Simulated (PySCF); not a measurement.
Geometry relaxation, with input and output: BF$_{3}$ (charge +1) (part 1 of 2)

- system: BF$_{3}$, charge +1, multiplicity 2
- method: HF/3-21G, UHF (PySCF 2.14.0)

The atoms were displaced at random from an optimised geometry. The geometry is that of the parent species in another charge or spin state.

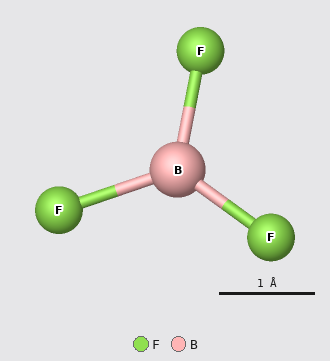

*The starting structure (ball-and-stick view, seen at a tilt).*

Bond lengths as drawn: B–F 1.28 to 1.32 Å.

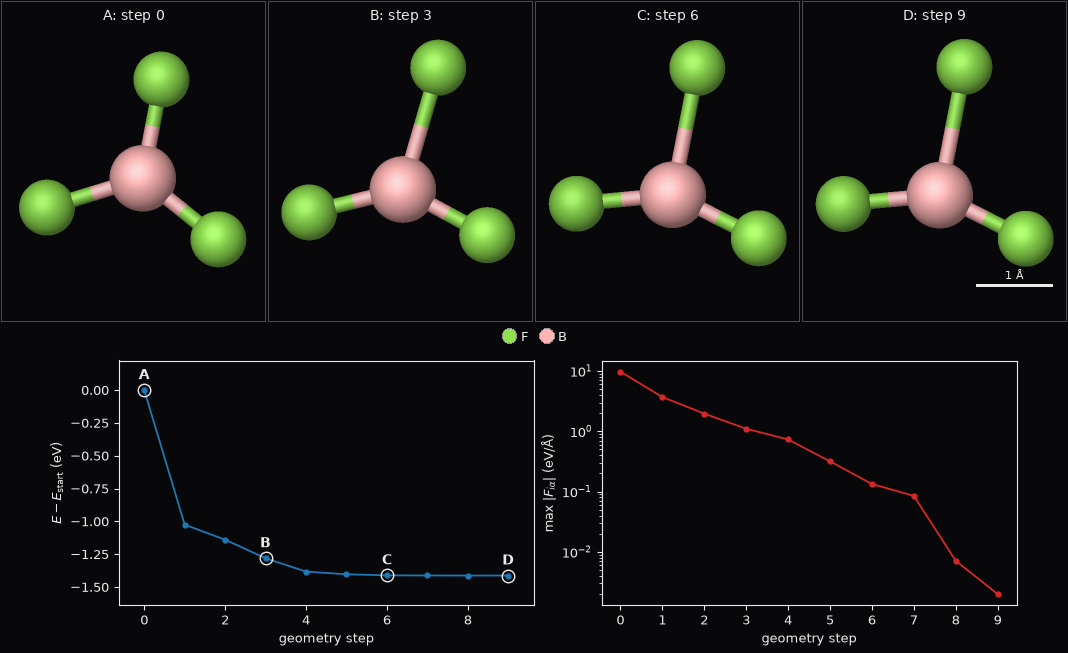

*Frames of the relaxation (ball-and-stick view, seen on its broad side) above the curves, on which the letters mark them (steps are counted from 0).*

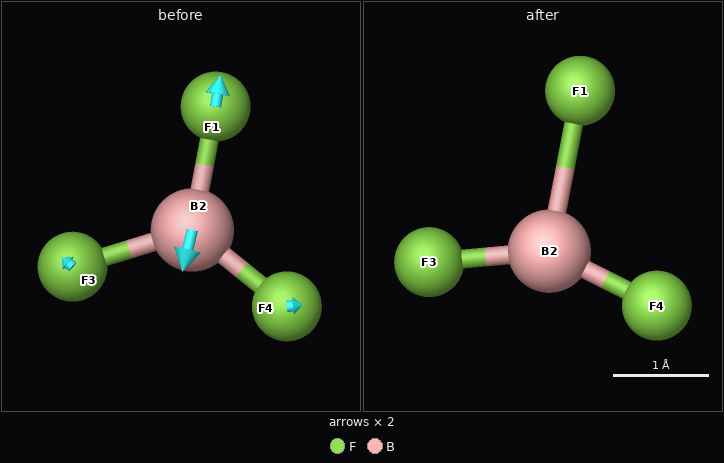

*Before (left) and after (right) the relaxation, at one scale (ball-and-stick view, seen on its broad side). The teal arrows give the displacements, magnified 2 times.*

B2 moves most after the best rigid fit: 0.23 Å. Largest moves by element: B 0.23 Å, F 0.17 Å. Among the contacts that change: F1–B2 1.322 → 1.720 Å, B2–F3 1.322 → 1.274 Å, B2–F4 1.284 → 1.274 Å. Among the angles that change: F3–B2–F4 124.2° → 148.0°, F1–B2–F3 117.6° → 106.0°. Over 9 geometry steps the energy falls by 1.412 eV. Largest force component: 9.8 eV/Å at the start, 0.002 eV/Å at the end. (Atoms are counted from 1 in the order of the input.)

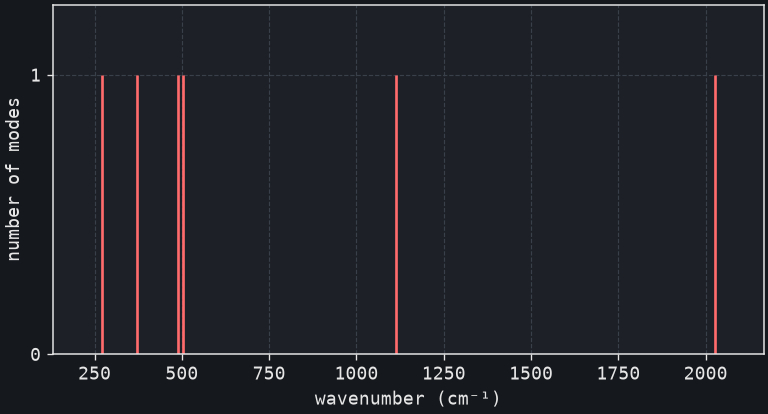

*Harmonic vibrational wavenumbers from the force constants; neighbouring modes closer than 8 cm⁻¹ are counted in one stick.*

6 modes from 271 to 2027 cm⁻¹, none imaginary.

The input and output of the run follow.

**Input (input.py)**
```python
from pyscf import gto, symm
from pyscf.hessian import thermo
from pyscf.geomopt.geometric_solver import kernel as optimise

mol = gto.M(
    atom='''
F      1.003010     0.386460     2.196070
B     -0.036729    -0.003717    -0.042547
F     -0.518303    -2.364456    -0.699709
F     -0.469924     1.920049    -1.456520
''',
    unit='bohr',
    verbose=3,
    basis='3-21g',
    max_memory=1860,
    spin=1,
    charge=1,
)

mf = mol.UHF()
mf.conv_tol = 1e-10
mf = mf.newton()
converged, mol_eq = optimise(mf, maxsteps=80)
print('converged:', converged)
print(mol_eq.tostring())

mf.reset(mol_eq)
mol = mol_eq
mf.kernel()
e_final = mf.e_tot
print('E(%s) = %.9f' % ('HF', e_final))
hess = mf.Hessian().kernel()
modes = thermo.harmonic_analysis(mol, hess)
thermo.dump_normal_mode(mol, modes)
symm.geom.TOLERANCE = 1e-3  # for the symmetry number
th = thermo.thermo(mf, modes['freq_au'], 298.15, 101325)
thermo.dump_thermo(mol, th)
```

Run as:
```bash
OMP_NUM_THREADS=1 python input.py
```

**What the program printed**
```
#|     Arguments passed to driver run_optimizer():      |#
customengine              <pyscf.geomopt.geometric_solver.PySCFEngine object>
maxiter                   80
----------------------------------------------------------
Custom engine selected.
Bonds will be generated from interatomic distances less than 1.20 times sum of covalent radii
12 internal coordinates being used (instead of 12 Cartesians)
Internal coordinate system (atoms numbered from 1):
Distance 1-2
Distance 2-3
Distance 2-4
Angle 1-2-4
Angle 3-2-4
Out-of-Plane 2-1-3-4
Translation-X 1-4
Translation-Y 1-4
Translation-Z 1-4
Rotation-A 1-4
Rotation-B 1-4
Rotation-C 1-4
<class 'geometric.internal.Distance'> : 3
<class 'geometric.internal.Angle'> : 2
<class 'geometric.internal.OutOfPlane'> : 1
<class 'geometric.internal.TranslationX'> : 1
<class 'geometric.internal.TranslationY'> : 1
<class 'geometric.internal.TranslationZ'> : 1
<class 'geometric.internal.RotationA'> : 1
<class 'geometric.internal.RotationB'> : 1
<class 'geometric.internal.RotationC'> : 1
> ===== Optimization Info: ====
> Job type: Energy minimization
> Maximum number of optimization cycles: 80
> Initial / maximum trust radius (Angstrom): 0.100 / 0.300
> Convergence Criteria:
> Will converge when all 5 criteria are reached:
>  |Delta-E| < 1.00e-06
>  RMS-Grad  < 3.00e-04
>  Max-Grad  < 4.50e-04
>  RMS-Disp  < 1.20e-03
>  Max-Disp  < 1.80e-03
> === End Optimization Info ===

Geometry optimization cycle 1
Cartesian coordinates (Angstrom)
 Atom        New coordinates             dX        dY        dZ
   F   0.530770   0.204506   1.162110    0.000000  0.000000  0.000000
   B  -0.019436  -0.001967  -0.022515    0.000000  0.000000  0.000000
   F  -0.274274  -1.251216  -0.370270    0.000000  0.000000  0.000000
   F  -0.248673   1.016046  -0.770757    0.000000  0.000000  0.000000

WARN: HOMO -0.631139344001776 >= LUMO -0.631139344001776

converged SCF energy = -320.907283861195  <S^2> = 0.75294199  2S+1 = 2.0029398
--------------- SecondOrderUHF_Scanner gradients ---------------
         x                y                z
0 F    -0.0723530721    -0.0260785063    -0.1571644259
1 B     0.0890018635     0.0700290198     0.1901981239
2 F    -0.0124177592    -0.0210689692    -0.0263019771
3 F    -0.0042310322    -0.0228815443    -0.0067317210
----------------------------------------------
cycle 1: E = -320.907283861  dE = -320.907  norm(grad) = 0.28547
Step    0 : Gradient = 1.427e-01/2.214e-01 (rms/max) Energy = -320.9072838612
Hessian Eigenvalues: 4.50000e-02 5.00000e-02 5.00000e-02 ... 6.13417e-01 6.15464e-01 7.18269e-01

Geometry optimization cycle 2
Cartesian coordinates (Angstrom)
 Atom        New coordinates             dX        dY        dZ
   F   0.542280   0.132589   1.221160    0.011510 -0.071917  0.059050
   B  -0.037469   0.009839  -0.127727   -0.018032  0.011806 -0.105212
   F  -0.246855  -1.259826  -0.285227    0.027419 -0.008610  0.085043
   F  -0.269569   1.084767  -0.809638   -0.020896  0.068721 -0.038880
converged SCF energy = -320.944944530193  <S^2> = 0.75207647  2S+1 = 2.0020754
--------------- SecondOrderUHF_Scanner gradients ---------------
         x                y                z
0 F    -0.0259970854    -0.0147037327    -0.0558704086
1 B     0.0377143465     0.0140075041     0.0720895614
2 F    -0.0029551783    -0.0075116197    -0.0000192220
3 F    -0.0087620828     0.0082078483    -0.0161999308
----------------------------------------------
cycle 2: E = -320.94494453  dE = -0.0376607  norm(grad) = 0.106305
Step    1 : Displace = 9.361e-02/1.074e-01 (rms/max) Trust = 1.000e-01 (=) Grad = 5.315e-02/8.256e-02 (rms/max) E (change) = -320.9449445302 (-3.766e-02) Quality = 1.205
Hessian Eigenvalues: 4.54965e-02 5.00000e-02 5.00000e-02 ... 4.21822e-01 6.15743e-01 7.42877e-01

Geometry optimization cycle 3
Cartesian coordinates (Angstrom)
 Atom        New coordinates             dX        dY        dZ
   F   0.605178   0.173447   1.226455    0.062898  0.040858  0.005295
   B  -0.211632  -0.007603  -0.112295   -0.174163 -0.017441  0.015432
   F  -0.203607  -1.272441  -0.320900    0.043248 -0.012615 -0.035673
   F  -0.201552   1.073965  -0.794692    0.068017 -0.010802  0.014946
converged SCF energy = -320.949141202208  <S^2> = 0.75199147  2S+1 = 2.0019905
--------------- SecondOrderUHF_Scanner gradients ---------------
         x                y                z
0 F    -0.0077428538    -0.0079256455    -0.0260947252
1 B    -0.0183205332     0.0111577625     0.0382385553
2 F     0.0141929691     0.0043693750    -0.0049112904
3 F     0.0118704179    -0.0076014920    -0.0072325397
----------------------------------------------
cycle 3: E = -320.949141202  dE = -0.00419667  norm(grad) = 0.0567598
Step    2 : Displace = 1.056e-01/1.745e-01 (rms/max) Trust = 1.414e-01 (+) Grad = 2.838e-02/4.384e-02 (rms/max) E (change) = -320.9491412022 (-4.197e-03) Quality = 0.435
Hessian Eigenvalues: 5.00000e-02 5.00000e-02 5.00000e-02 ... 4.00681e-01 6.17449e-01 7.52393e-01

Geometry optimization cycle 4
Cartesian coordinates (Angstrom)
 Atom        New coordinates             dX        dY        dZ
   F   0.603982   0.329314   1.304467   -0.001196  0.155867  0.078012
   B  -0.082609  -0.088431  -0.158950    0.129022 -0.080828 -0.046655
   F  -0.306972  -1.311824  -0.427123   -0.103365 -0.039383 -0.106223
   F  -0.226014   1.038309  -0.719825   -0.024462 -0.035656  0.074866
converged SCF energy = -320.954347542536  <S^2> = 0.75215322  2S+1 = 2.0021521
--------------- SecondOrderUHF_Scanner gradients ---------------
         x                y                z
0 F    -0.0007268404     0.0089419388    -0.0036712514
1 B     0.0053806836     0.0036753460     0.0126656566
2 F    -0.0054381215     0.0088416709    -0.0146453356
3 F     0.0007842783    -0.0214589556     0.0056509304
----------------------------------------------
cycle 4: E = -320.954347543  dE = -0.00520634  norm(grad) = 0.0333484
Step    3 : Displace = 1.469e-01/1.672e-01 (rms/max) Trust = 1.414e-01 (=) Grad = 1.667e-02/2.220e-02 (rms/max) E (change) = -320.9543475425 (-5.206e-03) Quality = 0.287
Hessian Eigenvalues: 5.00000e-02 5.00000e-02 5.00000e-02 ... 5.43476e-01 6.14928e-01 7.65752e-01

Geometry optimization cycle 5
Cartesian coordinates (Angstrom)
 Atom        New coordinates             dX        dY        dZ
   F   0.574906   0.231425   1.296796   -0.029075 -0.097890 -0.007671
   B  -0.050677  -0.051341  -0.217233    0.031933  0.037090 -0.058283
   F  -0.280905  -1.303279  -0.328506    0.026067  0.008544  0.098617
   F  -0.254938   1.090564  -0.752488   -0.028925  0.052256 -0.032663
converged SCF energy = -320.95807289741  <S^2> = 0.75204151  2S+1 = 2.0020405
--------------- SecondOrderUHF_Scanner gradients ---------------
         x                y                z
0 F    -0.0041244971    -0.0000642169    -0.0050864634
1 B     0.0142456579     0.0008071780     0.0053755371
2 F    -0.0053729902    -0.0010235754    -0.0006831791
3 F    -0.0047481707     0.0002806143     0.0003941054
----------------------------------------------
cycle 5: E = -320.958072897  dE = -0.00372535  norm(grad) = 0.0181256
Step    4 : Displace = 8.848e-02/1.060e-01 (rms/max) Trust = 1.414e-01 (=) Grad = 9.063e-03/1.525e-02 (rms/max) E (change) = -320.9580728974 (-3.725e-03) Quality = 0.995
Hessian Eigenvalues: 5.00000e-02 5.00000e-02 5.00000e-02 ... 4.25045e-01 6.16974e-01 7.46806e-01

Geometry optimization cycle 6
Cartesian coordinates (Angstrom)
 Atom        New coordinates             dX        dY        dZ
   F   0.587276   0.239116   1.298751    0.012369  0.007691  0.001956
   B  -0.082938  -0.054509  -0.212322   -0.032262 -0.003169  0.004911
   F  -0.273236  -1.309329  -0.335844    0.007669 -0.006049 -0.007337
   F  -0.242715   1.092091  -0.752017    0.012223  0.001527  0.000471
converged SCF energy = -320.958829304176  <S^2> = 0.75204647  2S+1 = 2.0020454
--------------- SecondOrderUHF_Scanner gradients ---------------
         x                y                z
0 F    -0.0021629220     0.0008750392    -0.0036066810
1 B     0.0061812413    -0.0023492298     0.0054885090
2 F    -0.0023251465     0.0003194495    -0.0016141840
3 F    -0.0016931729     0.0011547410    -0.0002676440
```

Time and hardware: the PySCF run behind this (4 atoms in its input) took 5.1 s of wall time on one thread of Arm Neoverse V1. The host was shared, so the time is rough.
